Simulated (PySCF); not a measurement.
# PH₃: NMR shieldings

Wanted: NMR shieldings for PH₃ (`P`).

Computed with PySCF 2.14.0 and routines of our own; the level stands in each step. Atoms count from 0.

### Step 1. The starting structure

4 atoms, charge 0, multiplicity 1; geometry from: GFN2-xTB.

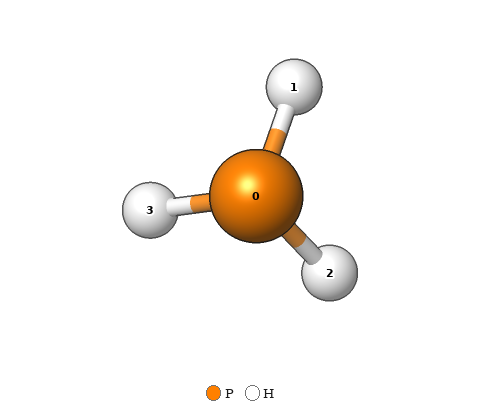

The starting geometry (phosphorus orange, hydrogen white).

### Step 2. NMR shieldings: PBE/pcSseg-1 P:us-pcSseg-1, spin–orbit

What the job is given:

```
{"job": {"xc": "PBE", "basis": {"default": "pcSseg-1", "P": "us-pcSseg-1"}, "rel": "so", "kind": "hnmr"}, "charge": 0, "multiplicity": 1}
P     -0.001477     0.003466     0.570380
H     -0.558658     1.008622    -0.205648
H      1.158342    -0.016325    -0.189555
H     -0.587973    -0.990990    -0.198030
```

Method: PBE/pcSseg-1 P:us-pcSseg-1 GIAO NMR shielding, X2C with spin-orbit coupling, screened-nuclear two-electron part, Gaussian nuclei, gas phase.

Command:

```
OMP_NUM_THREADS=1 python heavy_run.py task.json out
```

This one command runs all jobs of the session in turn.

The program printed:

```text
spin-free SCF
coarse grid: 3488 points
cycle   1  E = -343.7783893867  dE = -1.091e-01  |g| = 1.432e-01  |ddm| = 1.561e+00
cycle   2  E = -343.7794638837  dE = -1.074e-03  |g| = 1.221e-01  |ddm| = 4.944e-01
cycle   3  E = -343.7842606516  dE = -4.797e-03  |g| = 3.359e-02  |ddm| = 2.460e-01
cycle   4  E = -343.7844254170  dE = -1.648e-04  |g| = 3.916e-03  |ddm| = 2.688e-02
cycle   5  E = -343.7844294677  dE = -4.051e-06  |g| = 1.355e-03  |ddm| = 5.303e-03
final grid: 28048 points
cycle   6  E = -343.7921110260  dE = -1.472e-04  |g| = 5.779e-03  |ddm| = 2.800e-02
cycle   7  E = -343.7921113001  dE = -2.741e-07  |g| = 1.289e-03  |ddm| = 3.157e-03
cycle   8  E = -343.7921114960  dE = -1.960e-07  |g| = 7.473e-04  |ddm| = 2.150e-03
cycle   9  E = -343.7921116054  dE = -1.094e-07  |g| = 7.506e-05  |ddm| = 9.163e-04
cycle  10  E = -343.7921116074  dE = -2.044e-09  |g| = 7.887e-06  |ddm| = 1.153e-04
converged SCF energy = -343.7921116074
two-component SCF
cycle   1  E = -343.7919036881  dE = -3.438e+02  |FDS-SDF| = 9.345e-02
cycle   2  E = -343.7921801458  dE = -2.765e-04  |FDS-SDF| = 2.653e-05
cycle   3  E = -343.7921801458  dE = -2.024e-11  |FDS-SDF| = 1.411e-05
converged, E = -343.7921801458

Field gradients (au) and densities at the nuclei (bohr^-3)
atom        Vxx        Vyy        Vzz        centre      nuclear mean
  0 P      0.5563     0.5566    -1.1129       2191.373       2191.324
  1 H     -0.0978    -0.1124     0.2102          0.364          0.364
  2 H     -0.0977    -0.1124     0.2101          0.364          0.364
  3 H     -0.0977    -0.1123     0.2100          0.364          0.364

Core orbital energies (eV)
atom   shell        mean    spread
  0 P  1s        -2081.357   0.000
  0 P  2s         -172.301   0.000
  0 P  3s          -16.278   0.000
  0 P  2p1/2      -123.405   0.000
  0 P  2p3/2      -122.518   0.089

Shielding tensors (ppm)
atom      isotropic    diamagn.    paramagn.     s11        s22        s33       span
  0 P       623.81      953.94     -330.13     575.24     648.07     648.11      72.86
  1 H        30.46       30.04        0.42      26.03      27.27      38.06      12.03
  2 H        30.46       30.04        0.42      26.03      27.27      38.06      12.03
  3 H        30.45       30.04        0.42      26.03      27.27      38.06      12.03
```

Wall time 1.6 s (1 thread of Arm Neoverse V2, shared host); peak memory 0.29 GiB.

Key values:

```tsv
quantity	value
energy from spin-orbit coupling	-0.0001 Eh
```

Orbitals, density, ELF and potential are computed afterwards from the orbital file.

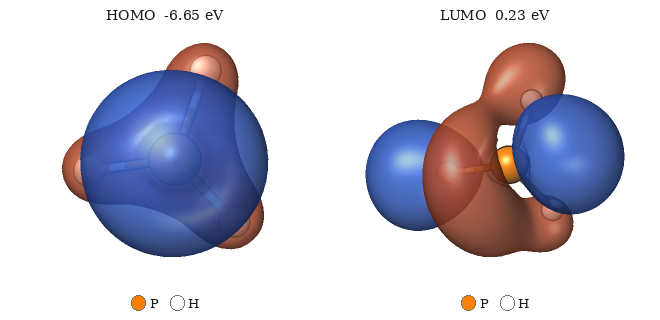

PBE/us-pcSseg-1+pcSseg-1 orbitals near the gap, drawn at the value that encloses 70 % of each; the two colours are the two signs.

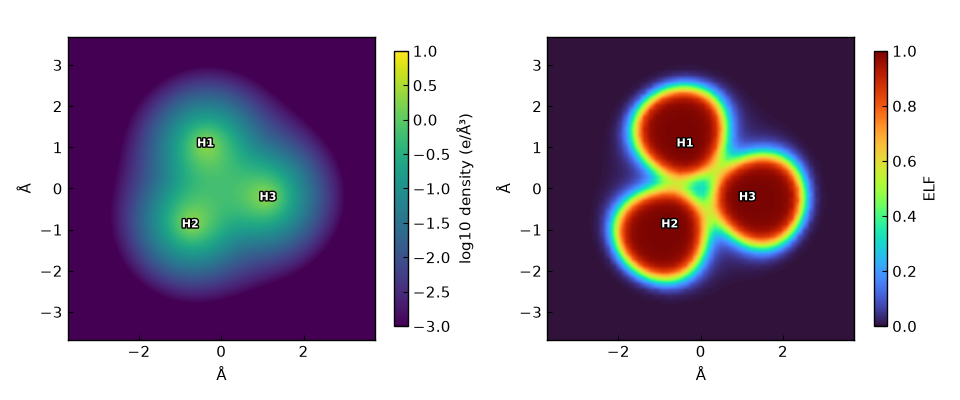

Density (left) and ELF (right) in a plane through or near 3 of the atoms.

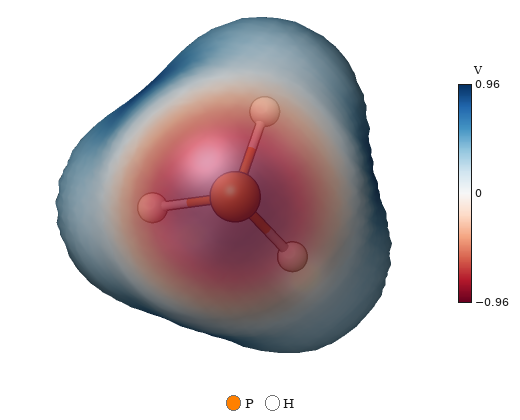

Electrostatic potential on the surface of density 0.002 e/bohr³; red is low, blue high. It runs from -0.96 V near P0 to 0.79 V near H2.

### Step 3. NMR shieldings: PBE/pcSseg-1 P:us-pcSseg-1, spin-free

What the job is given:

```
{"job": {"xc": "PBE", "basis": {"default": "pcSseg-1", "P": "us-pcSseg-1"}, "rel": "sf", "kind": "hnmr"}, "charge": 0, "multiplicity": 1}
P     -0.001477     0.003466     0.570380
H     -0.558658     1.008622    -0.205648
H      1.158342    -0.016325    -0.189555
H     -0.587973    -0.990990    -0.198030
```

Level: PBE/pcSseg-1 P:us-pcSseg-1 GIAO NMR shielding, spin-free X2C, Gaussian nuclei, gas phase.

The program printed:

```text
spin-free SCF
coarse grid: 3488 points
cycle   1  E = -343.7783893867  dE = -1.091e-01  |g| = 1.432e-01  |ddm| = 1.561e+00
cycle   2  E = -343.7794638837  dE = -1.074e-03  |g| = 1.221e-01  |ddm| = 4.944e-01
cycle   3  E = -343.7842606516  dE = -4.797e-03  |g| = 3.359e-02  |ddm| = 2.460e-01
cycle   4  E = -343.7844254170  dE = -1.648e-04  |g| = 3.916e-03  |ddm| = 2.688e-02
cycle   5  E = -343.7844294677  dE = -4.051e-06  |g| = 1.355e-03  |ddm| = 5.303e-03
final grid: 28048 points
cycle   6  E = -343.7921110260  dE = -1.472e-04  |g| = 5.779e-03  |ddm| = 2.800e-02
cycle   7  E = -343.7921113001  dE = -2.741e-07  |g| = 1.289e-03  |ddm| = 3.157e-03
cycle   8  E = -343.7921114960  dE = -1.960e-07  |g| = 7.473e-04  |ddm| = 2.150e-03
cycle   9  E = -343.7921116054  dE = -1.094e-07  |g| = 7.506e-05  |ddm| = 9.163e-04
cycle  10  E = -343.7921116074  dE = -2.044e-09  |g| = 7.887e-06  |ddm| = 1.153e-04
converged SCF energy = -343.7921116074
check of the scalar solution
cycle   1  E = -343.7921116074  dE = -3.438e+02  |FDS-SDF| = 7.887e-06
cycle   2  E = -343.7921116075  dE = -7.958e-12  |FDS-SDF| = 5.056e-06
converged, E = -343.7921116075

Field gradients (au) and densities at the nuclei (bohr^-3)
atom        Vxx        Vyy        Vzz        centre      nuclear mean
  0 P      0.5563     0.5566    -1.1129       2191.379       2191.330
  1 H     -0.0978    -0.1124     0.2102          0.364          0.364
  2 H     -0.0977    -0.1124     0.2101          0.364          0.364
  3 H     -0.0977    -0.1123     0.2100          0.364          0.364

Core orbital energies (eV)
atom   shell        mean    spread
  0 P  1s        -2081.356   0.000
  0 P  2s         -172.301   0.000
  0 P  3s          -16.278   0.000
  0 P  2p         -122.813   0.127

Shielding tensors (ppm)
atom      isotropic    diamagn.    paramagn.     s11        s22        s33       span
  0 P       605.42      967.09     -361.68     555.34     630.43     630.48      75.13
  1 H        30.26       30.05        0.21      25.87      26.82      38.08      12.21
  2 H        30.25       30.05        0.21      25.87      26.82      38.08      12.21
  3 H        30.25       30.05        0.21      25.86      26.82      38.08      12.21
```

Wall time 0.65 s (1 thread of Arm Neoverse V2, shared host); peak memory 0.29 GiB.

### Step 4. NMR shieldings: PBE/pcSseg-1 P:us-pcSseg-1 in water, spin–orbit

What the job is given:

```
{"job": {"xc": "PBE", "basis": {"default": "pcSseg-1", "P": "us-pcSseg-1"}, "rel": "so", "solvent": "water", "kind": "hnmr"}, "charge": 0, "multiplicity": 1}
P     -0.001477     0.003466     0.570380
H     -0.558658     1.008622    -0.205648
H      1.158342    -0.016325    -0.189555
H     -0.587973    -0.990990    -0.198030
```

With the program's defaults for keys left out, this is: PBE/pcSseg-1 P:us-pcSseg-1 GIAO NMR shielding, X2C with spin-orbit coupling, screened-nuclear two-electron part, Gaussian nuclei, IEF-PCM water.

The program printed:

```text
spin-free SCF
coarse grid: 3488 points
cycle   1  E = -343.7808920997  dE = -1.113e-01  |g| = 1.403e-01  |ddm| = 1.561e+00
cycle   2  E = -343.7826654825  dE = -1.773e-03  |g| = 1.089e-01  |ddm| = 4.340e-01
cycle   3  E = -343.7864128197  dE = -3.747e-03  |g| = 3.110e-02  |ddm| = 2.109e-01
cycle   4  E = -343.7865355904  dE = -1.228e-04  |g| = 3.082e-03  |ddm| = 2.303e-02
cycle   5  E = -343.7865379570  dE = -2.367e-06  |g| = 6.666e-04  |ddm| = 3.311e-03
final grid: 28048 points
cycle   6  E = -343.7942081952  dE = -1.467e-04  |g| = 5.814e-03  |ddm| = 2.780e-02
cycle   7  E = -343.7942082042  dE = -8.966e-09  |g| = 1.768e-03  |ddm| = 3.930e-03
cycle   8  E = -343.7942084489  dE = -2.447e-07  |g| = 1.229e-03  |ddm| = 3.407e-03
cycle   9  E = -343.7942087373  dE = -2.884e-07  |g| = 5.384e-05  |ddm| = 1.507e-03
cycle  10  E = -343.7942087384  dE = -1.081e-09  |g| = 3.351e-06  |ddm| = 7.149e-05
converged SCF energy = -343.7942087384
two-component SCF
cycle   1  E = -343.7940007656  dE = -3.438e+02  |FDS-SDF| = 9.346e-02
cycle   2  E = -343.7942771901  dE = -2.764e-04  |FDS-SDF| = 2.356e-05
cycle   3  E = -343.7942771901  dE = -1.836e-11  |FDS-SDF| = 1.073e-05
converged, E = -343.7942771901

Field gradients (au) and densities at the nuclei (bohr^-3)
atom        Vxx        Vyy        Vzz        centre      nuclear mean
  0 P      0.5365     0.5369    -1.0734       2191.262       2191.214
  1 H     -0.0973    -0.1118     0.2092          0.361          0.361
  2 H     -0.0973    -0.1118     0.2091          0.361          0.361
  3 H     -0.0973    -0.1118     0.2090          0.361          0.361

Core orbital energies (eV)
atom   shell        mean    spread
  0 P  1s        -2081.158   0.000
  0 P  2s         -172.108   0.000
  0 P  3s          -16.036   0.000
  0 P  2p1/2      -123.211   0.000
  0 P  2p3/2      -122.325   0.085

Shielding tensors (ppm)
atom      isotropic    diamagn.    paramagn.     s11        s22        s33       span
  0 P       626.47      954.47     -327.99     575.30     652.04     652.08      76.77
  1 H        30.24       30.03        0.21      25.75      26.92      38.04      12.29
  2 H        30.24       30.03        0.21      25.75      26.92      38.04      12.29
  3 H        30.24       30.03        0.21      25.75      26.92      38.04      12.29
```

It took 1.2 s on 1 thread of Arm Neoverse V2, shared host; peak memory 0.3 GiB.

Key values:

```tsv
quantity	value
energy from spin-orbit coupling	-0.0001 Eh
```

### Step 5. NMR shieldings: PBE/pcSseg-1 P:us-pcSseg-1 in water, spin-free

What the job is given:

```
{"job": {"xc": "PBE", "basis": {"default": "pcSseg-1", "P": "us-pcSseg-1"}, "rel": "sf", "solvent": "water", "kind": "hnmr"}, "charge": 0, "multiplicity": 1}
P     -0.001477     0.003466     0.570380
H     -0.558658     1.008622    -0.205648
H      1.158342    -0.016325    -0.189555
H     -0.587973    -0.990990    -0.198030
```

With the program's defaults for keys left out, this is: PBE/pcSseg-1 P:us-pcSseg-1 GIAO NMR shielding, spin-free X2C, Gaussian nuclei, IEF-PCM water.

The program printed:

```text
spin-free SCF
coarse grid: 3488 points
cycle   1  E = -343.7808920997  dE = -1.113e-01  |g| = 1.403e-01  |ddm| = 1.561e+00
cycle   2  E = -343.7826654825  dE = -1.773e-03  |g| = 1.089e-01  |ddm| = 4.340e-01
cycle   3  E = -343.7864128197  dE = -3.747e-03  |g| = 3.110e-02  |ddm| = 2.109e-01
cycle   4  E = -343.7865355904  dE = -1.228e-04  |g| = 3.082e-03  |ddm| = 2.303e-02
cycle   5  E = -343.7865379570  dE = -2.367e-06  |g| = 6.666e-04  |ddm| = 3.311e-03
final grid: 28048 points
cycle   6  E = -343.7942081952  dE = -1.467e-04  |g| = 5.814e-03  |ddm| = 2.780e-02
cycle   7  E = -343.7942082042  dE = -8.966e-09  |g| = 1.768e-03  |ddm| = 3.930e-03
cycle   8  E = -343.7942084489  dE = -2.447e-07  |g| = 1.229e-03  |ddm| = 3.407e-03
cycle   9  E = -343.7942087373  dE = -2.884e-07  |g| = 5.384e-05  |ddm| = 1.507e-03
cycle  10  E = -343.7942087384  dE = -1.081e-09  |g| = 3.351e-06  |ddm| = 7.149e-05
converged SCF energy = -343.7942087384
check of the scalar solution
cycle   1  E = -343.7942087384  dE = -3.438e+02  |FDS-SDF| = 3.351e-06
cycle   2  E = -343.7942087384  dE = -1.535e-12  |FDS-SDF| = 3.073e-06
converged, E = -343.7942087384

Field gradients (au) and densities at the nuclei (bohr^-3)
atom        Vxx        Vyy        Vzz        centre      nuclear mean
  0 P      0.5365     0.5369    -1.0734       2191.269       2191.220
  1 H     -0.0973    -0.1118     0.2092          0.361          0.361
  2 H     -0.0973    -0.1118     0.2091          0.361          0.361
  3 H     -0.0973    -0.1118     0.2090          0.361          0.361

Core orbital energies (eV)
atom   shell        mean    spread
  0 P  1s        -2081.158   0.000
  0 P  2s         -172.108   0.000
  0 P  3s          -16.036   0.000
  0 P  2p         -122.620   0.122

Shielding tensors (ppm)
atom      isotropic    diamagn.    paramagn.     s11        s22        s33       span
  0 P       608.11      967.61     -359.50     555.53     634.39     634.42      78.89
  1 H        30.04       30.04       -0.01      25.58      26.47      38.06      12.47
  2 H        30.04       30.04       -0.01      25.58      26.47      38.06      12.47
  3 H        30.03       30.04       -0.01      25.58      26.47      38.05      12.47
```

Wall time 0.7 s (1 thread of Arm Neoverse V2, shared host); peak memory 0.3 GiB.

### Step 6. NMR shieldings: PBE/pcSseg-1 P:us-pcSseg-1 in dichloromethane, spin–orbit

What the job is given:

```
{"job": {"xc": "PBE", "basis": {"default": "pcSseg-1", "P": "us-pcSseg-1"}, "rel": "so", "solvent": "dichloromethane", "kind": "hnmr"}, "charge": 0, "multiplicity": 1}
P     -0.001477     0.003466     0.570380
H     -0.558658     1.008622    -0.205648
H      1.158342    -0.016325    -0.189555
H     -0.587973    -0.990990    -0.198030
```

With the program's defaults for keys left out, this is: PBE/pcSseg-1 P:us-pcSseg-1 GIAO NMR shielding, X2C with spin-orbit coupling, screened-nuclear two-electron part, Gaussian nuclei, IEF-PCM dichloromethane.

The program printed:

```text
spin-free SCF
coarse grid: 3488 points
cycle   1  E = -343.7805316259  dE = -1.110e-01  |g| = 1.405e-01  |ddm| = 1.561e+00
cycle   2  E = -343.7822167374  dE = -1.685e-03  |g| = 1.104e-01  |ddm| = 4.404e-01
cycle   3  E = -343.7860685611  dE = -3.852e-03  |g| = 3.130e-02  |ddm| = 2.146e-01
cycle   4  E = -343.7861940274  dE = -1.255e-04  |g| = 3.142e-03  |ddm| = 2.323e-02
cycle   5  E = -343.7861965072  dE = -2.480e-06  |g| = 7.339e-04  |ddm| = 3.489e-03
final grid: 28048 points
cycle   6  E = -343.7938686251  dE = -1.468e-04  |g| = 5.803e-03  |ddm| = 2.782e-02
cycle   7  E = -343.7938686493  dE = -2.415e-08  |g| = 1.707e-03  |ddm| = 3.806e-03
cycle   8  E = -343.7938688647  dE = -2.154e-07  |g| = 1.202e-03  |ddm| = 3.313e-03
cycle   9  E = -343.7938691407  dE = -2.761e-07  |g| = 6.388e-05  |ddm| = 1.492e-03
cycle  10  E = -343.7938691422  dE = -1.527e-09  |g| = 3.906e-06  |ddm| = 8.381e-05
converged SCF energy = -343.7938691422
two-component SCF
cycle   1  E = -343.7936611785  dE = -3.438e+02  |FDS-SDF| = 9.346e-02
cycle   2  E = -343.7939376085  dE = -2.764e-04  |FDS-SDF| = 2.338e-05
cycle   3  E = -343.7939376085  dE = -1.995e-11  |FDS-SDF| = 1.042e-05
converged, E = -343.7939376085

Field gradients (au) and densities at the nuclei (bohr^-3)
atom        Vxx        Vyy        Vzz        centre      nuclear mean
  0 P      0.5399     0.5403    -1.0802       2191.281       2191.232
  1 H     -0.0974    -0.1119     0.2093          0.362          0.362
  2 H     -0.0974    -0.1119     0.2093          0.362          0.362
  3 H     -0.0973    -0.1119     0.2092          0.362          0.362

Core orbital energies (eV)
atom   shell        mean    spread
  0 P  1s        -2081.178   0.000
  0 P  2s         -172.127   0.000
  0 P  3s          -16.063   0.000
  0 P  2p1/2      -123.230   0.000
  0 P  2p3/2      -122.343   0.086

Shielding tensors (ppm)
atom      isotropic    diamagn.    paramagn.     s11        s22        s33       span
  0 P       626.02      954.38     -328.36     575.27     651.37     651.41      76.14
  1 H        30.28       30.04        0.24      25.80      26.98      38.05      12.24
  2 H        30.28       30.03        0.24      25.80      26.98      38.04      12.24
  3 H        30.28       30.03        0.24      25.80      26.98      38.04      12.24
```

Run time: 1.2 s. Hardware: 1 thread of Arm Neoverse V2, shared host; peak memory 0.3 GiB.

In short:

```tsv
quantity	value
energy from spin-orbit coupling	-0.0001 Eh
```

### Step 7. NMR shieldings: PBE/pcSseg-1 P:us-pcSseg-1 in dichloromethane, spin-free

What the job is given:

```
{"job": {"xc": "PBE", "basis": {"default": "pcSseg-1", "P": "us-pcSseg-1"}, "rel": "sf", "solvent": "dichloromethane", "kind": "hnmr"}, "charge": 0, "multiplicity": 1}
P     -0.001477     0.003466     0.570380
H     -0.558658     1.008622    -0.205648
H      1.158342    -0.016325    -0.189555
H     -0.587973    -0.990990    -0.198030
```

Method: PBE/pcSseg-1 P:us-pcSseg-1 GIAO NMR shielding, spin-free X2C, Gaussian nuclei, IEF-PCM dichloromethane.

The program printed:

```text
spin-free SCF
coarse grid: 3488 points
cycle   1  E = -343.7805316259  dE = -1.110e-01  |g| = 1.405e-01  |ddm| = 1.561e+00
cycle   2  E = -343.7822167374  dE = -1.685e-03  |g| = 1.104e-01  |ddm| = 4.404e-01
cycle   3  E = -343.7860685611  dE = -3.852e-03  |g| = 3.130e-02  |ddm| = 2.146e-01
cycle   4  E = -343.7861940274  dE = -1.255e-04  |g| = 3.142e-03  |ddm| = 2.323e-02
cycle   5  E = -343.7861965072  dE = -2.480e-06  |g| = 7.339e-04  |ddm| = 3.489e-03
final grid: 28048 points
cycle   6  E = -343.7938686251  dE = -1.468e-04  |g| = 5.803e-03  |ddm| = 2.782e-02
cycle   7  E = -343.7938686493  dE = -2.415e-08  |g| = 1.707e-03  |ddm| = 3.806e-03
cycle   8  E = -343.7938688647  dE = -2.154e-07  |g| = 1.202e-03  |ddm| = 3.313e-03
cycle   9  E = -343.7938691407  dE = -2.761e-07  |g| = 6.388e-05  |ddm| = 1.492e-03
cycle  10  E = -343.7938691422  dE = -1.527e-09  |g| = 3.906e-06  |ddm| = 8.381e-05
converged SCF energy = -343.7938691422
check of the scalar solution
cycle   1  E = -343.7938691422  dE = -3.438e+02  |FDS-SDF| = 3.906e-06
cycle   2  E = -343.7938691422  dE = -1.990e-12  |FDS-SDF| = 3.650e-06
converged, E = -343.7938691422

Field gradients (au) and densities at the nuclei (bohr^-3)
atom        Vxx        Vyy        Vzz        centre      nuclear mean
  0 P      0.5399     0.5404    -1.0803       2191.287       2191.238
  1 H     -0.0974    -0.1119     0.2093          0.362          0.362
  2 H     -0.0974    -0.1119     0.2093          0.362          0.362
  3 H     -0.0973    -0.1119     0.2092          0.362          0.362

Core orbital energies (eV)
atom   shell        mean    spread
  0 P  1s        -2081.177   0.000
  0 P  2s         -172.127   0.000
  0 P  3s          -16.063   0.000
  0 P  2p         -122.638   0.123

Shielding tensors (ppm)
atom      isotropic    diamagn.    paramagn.     s11        s22        s33       span
  0 P       607.65      967.52     -359.87     555.48     633.72     633.76      78.28
  1 H        30.07       30.05        0.03      25.63      26.53      38.06      12.43
  2 H        30.07       30.04        0.03      25.63      26.53      38.06      12.43
  3 H        30.07       30.04        0.03      25.63      26.53      38.06      12.43
```

It took 0.71 s on 1 thread of Arm Neoverse V2, shared host; peak memory 0.3 GiB.

### Step 8. Shieldings side by side

```tsv
run	P0	H2	H3	H1	time
step 2, PBE/pcSseg-1 P:us-pcSseg-1, spin–orbit	623.8	30.5	30.5	30.5	1.6 s
step 3, PBE/pcSseg-1 P:us-pcSseg-1, spin-free	605.4	30.3	30.3	30.3	0.65 s
step 4, PBE/pcSseg-1 P:us-pcSseg-1 in water, spin–orbit	626.5	30.2	30.2	30.2	1.2 s
step 5, PBE/pcSseg-1 P:us-pcSseg-1 in water, spin-free	608.1	30.0	30.0	30.0	0.7 s
step 6, PBE/pcSseg-1 P:us-pcSseg-1 in dichloromethane, spin–orbit	626.0	30.3	30.3	30.3	1.2 s
step 7, PBE/pcSseg-1 P:us-pcSseg-1 in dichloromethane, spin-free	607.7	30.1	30.1	30.1	0.71 s
```

### Step 9. Summary of results

| quantity | value |
| --- | --- |
| energy from spin-orbit coupling (step 2, PBE/pcSseg-1 P:us-pcSseg-1, spin–orbit) | -0.0001 Eh |
| shieldings (step 2, PBE/pcSseg-1 P:us-pcSseg-1, spin–orbit) | P0 623.8, H1 30.5, H2 30.5, H3 30.5 ppm |
| surface potential, least and greatest | -0.96 V and 0.79 V |
| shieldings (step 3, PBE/pcSseg-1 P:us-pcSseg-1, spin-free) | P0 605.4, H1 30.3, H2 30.3, H3 30.3 ppm |
| energy from spin-orbit coupling (step 4, PBE/pcSseg-1 P:us-pcSseg-1 in water, spin–orbit) | -0.0001 Eh |
| shieldings (step 4, PBE/pcSseg-1 P:us-pcSseg-1 in water, spin–orbit) | P0 626.5, H1 30.2, H2 30.2, H3 30.2 ppm |
| shieldings (step 5, PBE/pcSseg-1 P:us-pcSseg-1 in water, spin-free) | P0 608.1, H1 30.0, H2 30.0, H3 30.0 ppm |
| energy from spin-orbit coupling (step 6, PBE/pcSseg-1 P:us-pcSseg-1 in dichloromethane, spin–orbit) | -0.0001 Eh |
| shieldings (step 6, PBE/pcSseg-1 P:us-pcSseg-1 in dichloromethane, spin–orbit) | P0 626.0, H1 30.3, H2 30.3, H3 30.3 ppm |
| shieldings (step 7, PBE/pcSseg-1 P:us-pcSseg-1 in dichloromethane, spin-free) | P0 607.7, H1 30.1, H2 30.1, H3 30.1 ppm |

**Reading.** In step 2, P0 has the widest tensor, 73 ppm. P0 moves most between the runs, by 21 ppm; the labels say what changes from run to run.
